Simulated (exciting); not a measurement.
# Core excitons at the F K edge of CsMgF3

Aim: the F K absorption edge of CsMgF3 with the electron–hole interaction treated explicitly, and what each term of the kernel does.

Calculated with exciting sodium; X-ray absorption, core-level Bethe-Salpeter equation, exchange and statically screened direct term, Tamm-Dancoff, all-electron LAPW+lo LDA.

### Step 1. Starting point

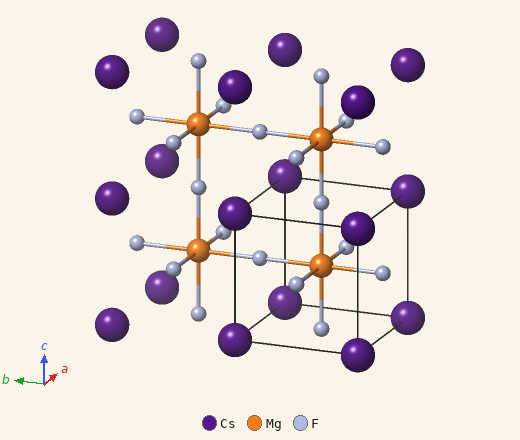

Start, viewed from a free direction; caesium purple, magnesium orange, fluorine light blue. 1×2×2 cells are drawn. Some periodic images of atoms are drawn too.

Coordinates:

```
Cs Mg F
1.0
     4.25231    0.00000    0.00000
     0.00000    4.25231    0.00000
     0.00000    0.00000    4.25231
Cs Mg F
1 1 3
Direct
  0.00000 0.00000 0.00000
  0.50000 0.50000 0.50000
  0.50000 0.50000 0.00000
  0.50000 0.00000 0.50000
  0.00000 0.50000 0.50000
```

Differences between curves are given as r.m.s. difference over r.m.s. height.

### Step 2. Ground state

The species files are the program's own, with muffin-tin radii set in the input.

input.xml reads:

```
<input>
  <title>CsMgF3</title>
  <structure speciespath="." autormt="false" epslat="1.0e-5">
    <crystal>
      <basevect>8.0356956264 0.0000000000 0.0000000000</basevect>
      <basevect>0.0000000000 8.0356956264 0.0000000000</basevect>
      <basevect>0.0000000000 0.0000000000 8.0356956264</basevect>
    </crystal>
    <species speciesfile="Cs.xml" rmt="2.464">
      <atom coord="0.0000000000 0.0000000000 0.0000000000"/>
    </species>
    <species speciesfile="Mg.xml" rmt="2.240">
      <atom coord="0.5000000000 0.5000000000 0.5000000000"/>
    </species>
    <species speciesfile="F.xml" rmt="1.657">
      <atom coord="0.5000000000 0.5000000000 0.0000000000"/>
      <atom coord="0.5000000000 0.0000000000 0.5000000000"/>
      <atom coord="0.0000000000 0.5000000000 0.5000000000"/>
    </species>
  </structure>
  <groundstate do="fromscratch" xctype="LDA_PW" ngridk="4 4 4" rgkmax="7" gmaxvr="14" nempty="8" swidth="0.001" maxscl="100" epsengy="1e-5"/>
</input>
```

Command:

```console
$ OMP_NUM_THREADS=1 mpirun -n 4 exciting
```

What it wrote:

```text
EXCITING SODIUM started
********************************************************************************
* Ground-state run starting from atomic densities                              *
********************************************************************************
+ Starting initialization                                                      +
 Lattice vectors (cartesian) :
      8.0356956264      0.0000000000      0.0000000000
      0.0000000000      8.0356956264      0.0000000000
      0.0000000000      0.0000000000      8.0356956264
 Reciprocal lattice vectors (cartesian) :
      0.7819093205      0.0000000000      0.0000000000
      0.0000000000      0.7819093205      0.0000000000
      0.0000000000      0.0000000000      0.7819093205
 Unit cell volume                           :     518.8841860172
 Brillouin zone volume                      :       0.4780454293
 Species :    1 (Cs)
     parameters loaded from                 :    Cs.xml
     name                                   :    caesium
     nuclear charge                         :     -55.00000000
     electronic charge                      :      55.00000000
     atomic mass                            :  242271.81440000
     muffin-tin radius                      :       2.46400000
     # of radial points in muffin-tin       :     600
     atomic positions (lattice) :
       1 :   0.00000000  0.00000000  0.00000000
 Species :    2 (Mg)
     parameters loaded from                 :    Mg.xml
     name                                   :    magnesium
     nuclear charge                         :     -12.00000000
     electronic charge                      :      12.00000000
     atomic mass                            :   44305.30463000
     muffin-tin radius                      :       2.24000000
     # of radial points in muffin-tin       :     300
     atomic positions (lattice) :
       1 :   0.50000000  0.50000000  0.50000000
 Species :    3 (F)
     parameters loaded from                 :    F.xml
     name                                   :    fluorine
     nuclear charge                         :      -9.00000000
     electronic charge                      :       9.00000000
     atomic mass                            :   34631.97043000
     muffin-tin radius                      :       1.65700000
     # of radial points in muffin-tin       :     250
     atomic positions (lattice) :
       1 :   0.50000000  0.50000000  0.00000000
       2 :   0.50000000  0.00000000  0.50000000
       3 :   0.00000000  0.50000000  0.50000000
 Total number of atoms per unit cell        :       5
 Spin treatment                             :    spin-unpolarised
 Number of Bravais lattice symmetries       :      48
 Number of crystal symmetries               :      48
 k-point grid                               :       4    4    4
 Total number of k-points                   :      10
 k-point set is reduced with crystal symmetries
 R^MT_min * |G+k|_max (rgkmax)              :       7.00000000
 Species with R^MT_min                      :       3 (F)
 Maximum |G+k| for APW functions            :       4.22450211
 Maximum |G| for potential and density      :      14.00000000
 G-vector grid sizes                        :      36    36    36
 Total number of G-vectors                  :   23871
 Maximum angular momentum used for
     APW functions                          :       8
     computing H and O matrix elements      :       8
     potential and density                  :       8
     inner part of muffin-tin               :       2
 Total nuclear charge                       :     -94.00000000
 Total electronic charge                    :      94.00000000
 Total core charge                          :      44.00000000
 Total valence charge                       :      50.00000000
 Number of empty states                     :       8
 Total number of valence states             :      34
 Maximum Hamiltonian size                   :     729
 Maximum number of plane-waves              :     691
 Total number of local-orbitals             :      38
 Exchange-correlation type                  :       3
     Perdew-Wang, Phys. Rev. B 45, 13244 (1992)
 Smearing scheme                            :    Gaussian
 Smearing width                             :       0.00100000
 Using multisecant Broyden potential mixing
+ Ending initialization                                                        +
********************************************************************************
* Groundstate module started                                                   *
********************************************************************************
 Output level for this task is set to normal
+ Self-consistent loop started                                                 +
 Density and potential initialised from atomic data
+ SCF iteration number :    1                                                  +
 Total energy                               :     -8283.71297451
 _______________________________________________________________
 Fermi energy                               :         0.10071339
 Kinetic energy                             :      8785.01400047
 Coulomb energy                             :    -16836.30332526
 Exchange energy                            :      -224.21766359
 Correlation energy                         :        -8.20598612
 DOS at Fermi energy (states/Ha/cell)       :         0.00000000
 Electron charges :
     core                                   :        44.00000000
     core leakage                           :         0.00011941
     valence                                :        50.00000000
     interstitial                           :         5.60731034
     charge in muffin-tin spheres :
                  atom     1    Cs          :        52.13277771
                  atom     2    Mg          :        10.38309574
                  atom     3     F          :         8.62560540
                  atom     4     F          :         8.62560540
                  atom     5     F          :         8.62560540
     total charge in muffin-tins            :        88.39268966
     total charge                           :        94.00000000
 Estimated fundamental gap                  :         0.27394464
        valence-band maximum at   10      0.5000  0.5000  0.5000
     conduction-band minimum at    1      0.0000  0.0000  0.0000
[... further iterations ...]
| Convergence targets achieved. Performing final SCF iteration                 +
 Total energy                               :     -8282.14749736
 _______________________________________________________________
 Fermi energy                               :         0.13752758
 Kinetic energy                             :      8783.43208768
 Coulomb energy                             :    -16833.74728557
 Exchange energy                            :      -223.64945424
 Correlation energy                         :        -8.18284524
 DOS at Fermi energy (states/Ha/cell)       :         0.00000000
 Electron charges :
     core                                   :        44.00000000
     core leakage                           :         0.00011803
     valence                                :        50.00000000
     interstitial                           :         6.14536688
     charge in muffin-tin spheres :
                  atom     1    Cs          :        52.25901298
                  atom     2    Mg          :        10.50494822
                  atom     3     F          :         8.36355731
                  atom     4     F          :         8.36355731
                  atom     5     F          :         8.36355731
     total charge in muffin-tins            :        87.85463312
     total charge                           :        94.00000000
 Estimated fundamental gap                  :         0.23448002
        valence-band maximum at    1      0.0000  0.0000  0.0000
     conduction-band minimum at    1      0.0000  0.0000  0.0000
+ Self-consistent loop stopped                                                 +
 STATE.OUT is written
********************************************************************************
* Groundstate module stopped                                                   *
********************************************************************************
 Total time spent (seconds)                 :        60.91
- CAUTION! Warnings have been written in file WARNING.OUT !                    -
| EXCITING SODIUM stopped                                                      =
```

Run time: 62 s. Hardware: 4 MPI ranks of Arm Neoverse V1, shared host.

The warnings file holds hints only, no warning.

The mesh shows a gap of 6.38 eV. Core levels (Dirac, from the valence top):

```tsv
atom	level	energy (eV)
F	1s1/2	-646.8
```

### Step 3. A richer basis for the empty states

Each species file gets more local orbitals, built from u and its energy derivative at 0.15 Ha and u at 0.9 Ha.

input.xml is that of step 2.

SPECIES.xml, added lines reads:

```
<lo l="L">  <!-- L = 0, 1, 2, and 3 from Cs on -->
  <wf matchingOrder="0" trialEnergy="0.1500" searchE="false"/>
  <wf matchingOrder="1" trialEnergy="0.1500" searchE="false"/>
  <wf matchingOrder="0" trialEnergy="0.9000" searchE="false"/>
</lo>
```

Command:

```console
$ OMP_NUM_THREADS=1 mpirun -n 4 exciting
```

What it wrote:

```text
EXCITING SODIUM started
********************************************************************************
* Ground-state run starting from atomic densities                              *
********************************************************************************
+ Starting initialization                                                      +
[... lattice and species ...]
 Spin treatment                             :    spin-unpolarised
 Number of Bravais lattice symmetries       :      48
[...]
+ Self-consistent loop stopped                                                 +
 STATE.OUT is written
********************************************************************************
* Groundstate module stopped                                                   *
********************************************************************************
 Total time spent (seconds)                 :        72.39
- CAUTION! Warnings have been written in file WARNING.OUT !                    -
| EXCITING SODIUM stopped                                                      =
[key lines of the parts left out:]
Total energy                               :     -8282.14898036
Fermi energy                               :         0.13829640
```

Wall time 74 s (4 MPI ranks).

Against the first ground state the total energy moves by -8 meV an atom and the gap by -0.01 eV.

(Continued in part 2 of 3.)

[Banner, clock and machine lines of the logs are left out without a mark of their own.]

[Logs are printed without paths, hosts, clocks, repeated set-up lines and the standing remarks that a program may print on its own settings, such as how far it seeks lower states.]

[Hosts, paths, dates, database ids (printed as entryN), source tags and the programs' standing remarks are cut or masked in the printed files.]
